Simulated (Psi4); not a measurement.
# r2SCAN/def2-SVPD run of BPH3F (SMILES FBP)

Aim: the vertical electron affinity of BPH3F at r2SCAN/def2-SVPD, from 2 runs. 

The calculation is run with Psi4 1.11.

1 further run of the same task is left out (set aside as unsound or not needed).

## 1. The structure to begin with

The species is BPH3F (6 atoms), meant as a singlet with charge 0. As SMILES, `FBP`. Geometry: relaxed at GFN2-xTB. This is one conformer, not always the lowest.

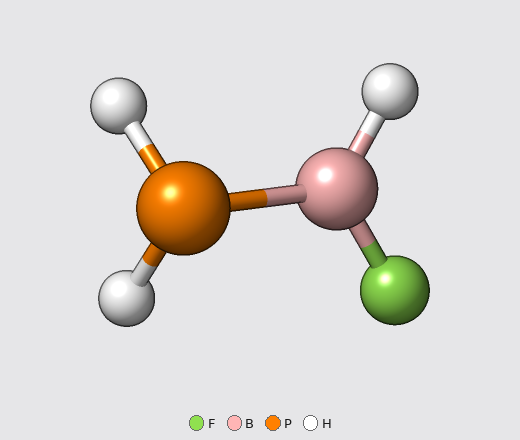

Viewed from a chosen angle; fluorine green, boron pink, phosphorus orange, hydrogen white.

## 2. Energy and forces at r2SCAN/def2-SVPD

Contents of calc.py:

```python
import psi4

psi4.set_memory('1600 MB')
psi4.set_num_threads(1)
psi4.core.set_output_file('bfh3p.out', False)

m = psi4.geometry("""
0 1
F     -1.238930    -1.193530     0.673800
B     -0.166900    -0.827020     0.005390
P      0.654190     0.824070     0.409390
H      0.286690    -1.614800    -0.737810
H      0.951110     1.217450    -0.879180
H     -0.486160     1.593830     0.528400
symmetry c1
no_reorient
no_com
""")

psi4.set_options({
    'basis': 'def2-SVPD',
    'puream': True,
    'e_convergence': 1e-09,
    'd_convergence': 1e-08,
    'scf_type': 'pk',
    'dft_radial_points': 99,
    'dft_spherical_points': 590,
})

e, wfn = psi4.gradient('R2SCAN', return_wfn=True)
psi4.oeprop(wfn, 'QUADRUPOLE', 'WIBERG_LOWDIN_INDICES', 'MULLIKEN_CHARGES')
print('gradient / Eh bohr^-1')
print(e.np.round(6))
print(f'energy = {wfn.energy():.10f} Eh')
```

On the command line:

```console
python calc.py
```

bfh3p.out:

```text
gradient() will perform analytic gradient computation.

   => Loading Basis Set <=

    Name: DEF2-SVPD
    Role: ORBITAL
    Keyword: BASIS

         ---------------------------------------------------------
                                   SCF
                              RKS Reference
                        1 Threads,   1525 MiB Core
         ---------------------------------------------------------

  ==> Geometry <==

    Molecular point group: c1
    Full point group: C1

    Geometry (in Angstrom), charge = 0, multiplicity = 1:

       Center              X                  Y                   Z               Mass
    ------------   -----------------  -----------------  -----------------  -----------------
         F           -1.238930000000    -1.193530000000     0.673800000000    18.998403162730
         B           -0.166900000000    -0.827020000000     0.005390000000    11.009305360000
         P            0.654190000000     0.824070000000     0.409390000000    30.973761998420
         H            0.286690000000    -1.614800000000    -0.737810000000     1.007825032230
         H            0.951110000000     1.217450000000    -0.879180000000     1.007825032230
         H           -0.486160000000     1.593830000000     0.528400000000     1.007825032230

  Running in c1 symmetry.

  Rotational constants: A =      0.82032  B =      0.16009  C =      0.14343 [cm^-1]
  Rotational constants: A =  24592.69272  B =   4799.23477  C =   4300.00522 [MHz]
  Nuclear repulsion =   89.428122497960914

  Charge       = 0
  Multiplicity = 1
  Electrons    = 32
  Nalpha       = 16
  Nbeta        = 16

  ==> Algorithm <==

  SCF Algorithm Type is PK.
  DIIS enabled.
  MOM disabled.
  Fractional occupation disabled.
  Guess Type is SAD.
  Energy threshold   = 1.00e-09
  Density threshold  = 1.00e-08
  Integral threshold = 1.00e-12

  ==> Primary Basis <==

  Basis Set: DEF2-SVPD
    Blend: DEF2-SVPD
    Number of shells: 39
    Number of basis functions: 91
    Number of Cartesian functions: 97
    Spherical Harmonics?: true
    Max angular momentum: 2

  ==> DFT Potential <==

   => LibXC <=

    Version 7.1.2

   => Composite Functional: R2SCAN <=

    r2SCAN Meta-GGA XC Functional  (0.1021/acs.jpclett.0c02405)

    Deriv               =              1
    GGA                 =           TRUE
    Meta                =           TRUE

    Exchange Hybrid     =          FALSE
    MP2 Hybrid          =          FALSE

   => Exchange Functionals <=

    1.0000   XC_MGGA_X_R2SCAN

   => Correlation Functionals <=

    1.0000   XC_MGGA_C_R2SCAN

   => LibXC Density Thresholds  <==

    XC_MGGA_C_R2SCAN:  1.00E-15
    XC_MGGA_X_R2SCAN:  1.00E-11

   => Molecular Quadrature <=

    Radial Scheme          =       TREUTLER
    Pruning Scheme         =           NONE
    Nuclear Scheme         =       TREUTLER

    Blocking Scheme        =         OCTREE
    BS radius alpha        =              1
    Pruning alpha          =              1
    Radial Points          =             99
    Spherical Points       =            590
    Total Points           =         337716
    Total Blocks           =           2435
    Max Points             =            256
    Max Functions          =             90
    Weights Tolerance      =       1.00E-15

  ==> Integral Setup <==

  Using in-core PK algorithm.
   Calculation information:
      Number of atoms:                   6
      Number of AO shells:              39
      Number of primitives:             67
      Number of atomic orbitals:        97
      Number of basis functions:        91

      Integral cutoff                 1.00e-12
      Number of threads:                 1

  Performing in-core PK
  Using 17526782 doubles for integral storage.
  We computed 297616 shell quartets total.
  Whereas there are 304590 unique shell quartets.

  ==> DiskJK: Disk-Based J/K Matrices <==

    J tasked:                  Yes
    K tasked:                   No
    wK tasked:                  No
    Memory [MiB]:              523
    Schwarz Cutoff:          1E-12

  Cached 25.0% of DFT collocation blocks in 0.491 [GiB].

  Minimum eigenvalue in the overlap matrix is 5.2439253762E-04.
  Reciprocal condition number of the overlap matrix is 7.0191263639E-05.
    Using symmetric orthogonalization.

  ==> Pre-Iterations <==

  SCF Guess: Superposition of Atomic Densities via on-the-fly atomic UHF (no occupation information).

   -------------------------
    Irrep   Nso     Nmo
   -------------------------
     A         91      91
   -------------------------
    Total      91      91
   -------------------------

  ==> Iterations <==

                        Total Energy        Delta E     RMS |[F,P]|

   @RKS iter SAD:  -467.23449958309806   -4.67234e+02   0.00000e+00
   @RKS iter   1:  -467.50815851343668   -2.73659e-01   4.68707e-03 ADIIS/DIIS
   @RKS iter   2:  -467.46499040995570    4.31681e-02   6.21682e-03 ADIIS/DIIS
   @RKS iter   3:  -467.59546181615985   -1.30471e-01   1.32701e-03 ADIIS/DIIS
   @RKS iter   4:  -467.60142859197163   -5.96678e-03   2.31663e-04 ADIIS/DIIS
   @RKS iter   5:  -467.60164669724554   -2.18105e-04   1.02584e-04 ADIIS/DIIS
   @RKS iter   6:  -467.60171332195466   -6.66247e-05   2.24527e-05 DIIS
   @RKS iter   7:  -467.60171612408504   -2.80213e-06   5.56322e-06 DIIS
   @RKS iter   8:  -467.60171631498838   -1.90903e-07   1.19546e-06 DIIS
   @RKS iter   9:  -467.60171632379809   -8.80971e-09   2.35455e-07 DIIS
   @RKS iter  10:  -467.60171632409089   -2.92800e-10   4.50476e-08 DIIS
   @RKS iter  11:  -467.60171632410254   -1.16529e-11   1.93506e-08 DIIS
   @RKS iter  12:  -467.60171632410567   -3.12639e-12   2.48890e-09 DIIS
  Energy and wave function converged.

  ==> Post-Iterations <==

   Electrons on quadrature grid:
      Ntotal   =   32.0000000143 ; deviation = 1.433e-08

    Orbital Energies [Eh]
    ---------------------

    Doubly Occupied:

       1A    -76.745111     2A    -24.520474     3A     -6.708801
       4A     -6.474331     5A     -4.623043     6A     -4.621452
       7A     -4.618558     8A     -1.171247     9A     -0.628850
      10A     -0.521761    11A     -0.450539    12A     -0.435318
      13A     -0.405955    14A     -0.370954    15A     -0.306050
      16A     -0.250542

    Virtual:

      17A     -0.066834    18A      0.000617    19A      0.021109
      20A      0.053229    21A      0.067928    22A      0.102111
      23A      0.108336    24A      0.127547    25A      0.147961
      26A      0.160838    27A      0.180457    28A      0.183980
      29A      0.193804    30A      0.201680    31A      0.225005
      32A      0.246007    33A      0.278499    34A      0.287998
      35A      0.305459    36A      0.318275    37A      0.336309
      38A      0.345258    39A      0.350350    40A      0.361289
      41A      0.385837    42A      0.407203    43A      0.411976
      44A      0.429138    45A      0.452064    46A      0.469532
      47A      0.488766    48A      0.507498    49A      0.535766
      50A      0.577274    51A      0.597205    52A      0.676672
      53A      0.686003    54A      0.710747    55A      0.714350
      56A      0.727073    57A      0.743731    58A      0.748680
      59A      0.787749    60A      0.835361    61A      0.875041
      62A      0.974899    63A      0.978068    64A      1.010619
      65A      1.042831    66A      1.072200    67A      1.117731
      68A      1.190168    69A      1.238873    70A      1.284000
      71A      1.445834    72A      1.521419    73A      1.536736
      74A      1.615501    75A      1.629494    76A      1.701915
      77A      1.793725    78A      1.828552    79A      1.875843
      80A      1.877849    81A      1.976020    82A      2.038504
      83A      2.205118    84A      2.302136    85A      2.382246
      86A      2.716440    87A      3.325878    88A      3.347584
      89A      3.409313    90A      3.516577    91A      3.869099

    Final Occupation by Irrep:
              A
    DOCC [    16 ]
    NA   [    16 ]
    NB   [    16 ]

  @RKS Final Energy:  -467.60171632410567

   => Energetics <=

    Nuclear Repulsion Energy =             89.4281224979609135
    One-Electron Energy =                -823.5005753172289360
    Two-Electron Energy =                 305.2669017732975476
    DFT Exchange-Correlation Energy =     -38.7961652781351631
    Empirical Dispersion Energy =           0.0000000000000000
    VV10 Nonlocal Energy =                  0.0000000000000000
    Total Energy =                       -467.6017163241056664

Computation Completed

Properties will be evaluated at   0.000000,   0.000000,   0.000000 [a0]

Properties computed using the SCF density matrix

 Multipole Moments:

 ------------------------------------------------------------------------------------
     Multipole            Electronic (a.u.)      Nuclear  (a.u.)        Total (a.u.)
 ------------------------------------------------------------------------------------

 L = 1.  Multiply by 2.5417464519 to convert [e a0] to [Debye]
 Dipole X            :          2.7656106           -2.6841292            0.0814814
 Dipole Y            :          2.7193665           -2.4931913            0.2261753
 Dipole Z            :        -21.3734377           21.0579930           -0.3154447
 Magnitude           :                                                    0.3966104

 ------------------------------------------------------------------------------------

	total time  =         23 seconds =       0.38 minutes

         ------------------------------------------------------------
                                   SCF GRAD
         ------------------------------------------------------------

  ==> Geometry <==

    Molecular point group: c1
    Full point group: C1

    Geometry (in Angstrom), charge = 0, multiplicity = 1:

       Center              X                  Y                   Z               Mass
    ------------   -----------------  -----------------  -----------------  -----------------
         F           -1.238930000000    -1.193530000000     0.673800000000    18.998403162730
         B           -0.166900000000    -0.827020000000     0.005390000000    11.009305360000
         P            0.654190000000     0.824070000000     0.409390000000    30.973761998420
         H            0.286690000000    -1.614800000000    -0.737810000000     1.007825032230
         H            0.951110000000     1.217450000000    -0.879180000000     1.007825032230
         H           -0.486160000000     1.593830000000     0.528400000000     1.007825032230

  Nuclear repulsion =   89.428122497960914

  ==> Basis Set <==

  Basis Set: DEF2-SVPD
    Blend: DEF2-SVPD
    Number of shells: 39
    Number of basis functions: 91
    Number of Cartesian functions: 97
    Spherical Harmonics?: true
    Max angular momentum: 2

  ==> DirectJKGrad: Integral-Direct SCF Gradients <==

    Gradient:                    1
    J tasked:                  Yes
    K tasked:                   No
    wK tasked:                  No
    Integrals threads:           1
    Schwarz Cutoff:          1E-12

  ==> DFT Potential <==

   => LibXC <=

    Version 7.1.2

   => Composite Functional: R2SCAN <=

    r2SCAN Meta-GGA XC Functional  (0.1021/acs.jpclett.0c02405)

    Deriv               =              1
    GGA                 =           TRUE
    Meta                =           TRUE

    Exchange Hybrid     =          FALSE
    MP2 Hybrid          =          FALSE

   => Exchange Functionals <=

    1.0000   XC_MGGA_X_R2SCAN

   => Correlation Functionals <=

    1.0000   XC_MGGA_C_R2SCAN

   => LibXC Density Thresholds  <==

    XC_MGGA_C_R2SCAN:  1.00E-15
    XC_MGGA_X_R2SCAN:  1.00E-11

   => Molecular Quadrature <=

    Radial Scheme          =       TREUTLER
    Pruning Scheme         =           NONE
    Nuclear Scheme         =       TREUTLER

    Blocking Scheme        =         OCTREE
    BS radius alpha        =              1
    Pruning alpha          =              1
    Radial Points          =             99
    Spherical Points       =            590
    Total Points           =         337716
    Total Blocks           =           2435
    Max Points             =            256
    Max Functions          =             90
    Weights Tolerance      =       1.00E-15

  -Total Gradient:
     Atom            X                  Y                   Z
    ------   -----------------  -----------------  -----------------
       1        0.014731014570     0.004015438162    -0.009712996569
       2       -0.002923739616    -0.005867966133     0.000019917993
       3       -0.013654832592     0.006642746745    -0.016024868638
       4       -0.007893379774     0.009808816871     0.011291699177
       5       -0.006610678548    -0.003974858452     0.018618439777
       6        0.016360830724    -0.010460415735    -0.004255559558

	total time  =          4 seconds =       0.07 minutes

Properties will be evaluated at   0.000000,   0.000000,   0.000000 [a0]
OEProp: No title given, name of density matrix used for the following properties is 'SCF density'

 Multipole Moments:

 ------------------------------------------------------------------------------------
     Multipole            Electronic (a.u.)      Nuclear  (a.u.)        Total (a.u.)
 ------------------------------------------------------------------------------------

 L = 1.  Multiply by 2.5417464519 to convert [e a0] to [Debye]
 Dipole X            :          2.7656106           -2.6841292            0.0814814
 Dipole Y            :          2.7193665           -2.4931913            0.2261753
 Dipole Z            :        -21.3734377           21.0579930           -0.3154447
 Magnitude           :                                                    0.3966104

 L = 2.  Multiply by 1.3450342976 to convert [e a0^2] to [Debye ang]
 Quadrupole XX       :        -97.5384999           77.1222417          -20.4162582
 Quadrupole XY       :        -79.8902641           78.5814603           -1.3088037
 Quadrupole XZ       :         16.9931524          -17.1587565           -0.1656041
 Quadrupole YY       :       -137.2096506          118.0482017          -19.1614490
 Quadrupole YZ       :          4.1431487           -4.4151392           -0.2719904
 Quadrupole ZZ       :        -48.6330451           29.2710665          -19.3619787
 Traceless XX        :         -3.0781013            2.3084051           -0.7696962
 Traceless YY        :        -42.7492521           43.2343650            0.4851130
 Traceless ZZ        :         45.8273534          -45.5427701            0.2845833

 ------------------------------------------------------------------------------------
  Mulliken Charges: (a.u.)
   Center  Symbol    Alpha    Beta     Spin     Total
       1     F     4.67662  4.67662  0.00000 -0.35325
       2     B     2.43073  2.43073  0.00000  0.13854
       3     P     7.76032  7.76032  0.00000 -0.52064
       4     H     0.38148  0.38148  0.00000  0.23705
       5     H     0.37449  0.37449  0.00000  0.25103
       6     H     0.37636  0.37636  0.00000  0.24727

   Total alpha = 16.00000, Total beta = 16.00000, Total charge =  0.00000

  Wiberg Bond Indices using Orthogonal Lowdin Orbitals:

  Irrep: 1 Size: 6 x 6

                 1                   2                   3                   4                   5

    1     0.00000000000000     1.85347079591823     0.26926133549121     0.23164471729044     0.02943228777886
    2     1.85347079591823     0.00000000000000     1.34496599618895     0.86703641426591     0.23018466586949
    3     0.26926133549121     1.34496599618895     0.00000000000000     0.16314084670579     1.15107927562341
    4     0.23164471729044     0.86703641426591     0.16314084670579     0.00000000000000     0.01677690700137
    5     0.02943228777886     0.23018466586949     1.15107927562341     0.01677690700137     0.00000000000000
    6     0.03274746353755     0.22899572547604     1.14315624829870     0.01333741938212     0.17334320993207

                 6

    1     0.03274746353755
    2     0.22899572547604
    3     1.14315624829870
    4     0.01333741938212
    5     0.17334320993207
    6     0.00000000000000

  Atomic Valences:

 #  #
 Irrep: 1
      1:    2.416556600016293
      2:    4.524653597718614
      3:    4.071603702308068
      4:    1.291936304645635
      5:    1.600816346205190
      6:    1.591580066626479
```

Standard output:

```text
gradient / Eh bohr^-1
[[ 1.4731e-02  4.0150e-03 -9.7130e-03]
 [-2.9240e-03 -5.8680e-03  2.0000e-05]
 [-1.3655e-02  6.6430e-03 -1.6025e-02]
 [-7.8930e-03  9.8090e-03  1.1292e-02]
 [-6.6110e-03 -3.9750e-03  1.8618e-02]
 [ 1.6361e-02 -1.0460e-02 -4.2560e-03]]
energy = -467.6017163241 Eh
```

Wall time 28 s (1 thread of Intel Xeon Platinum 8488C (Sapphire Rapids), shared host); peak memory 0.85 GiB.

[end of part 1 of 2]
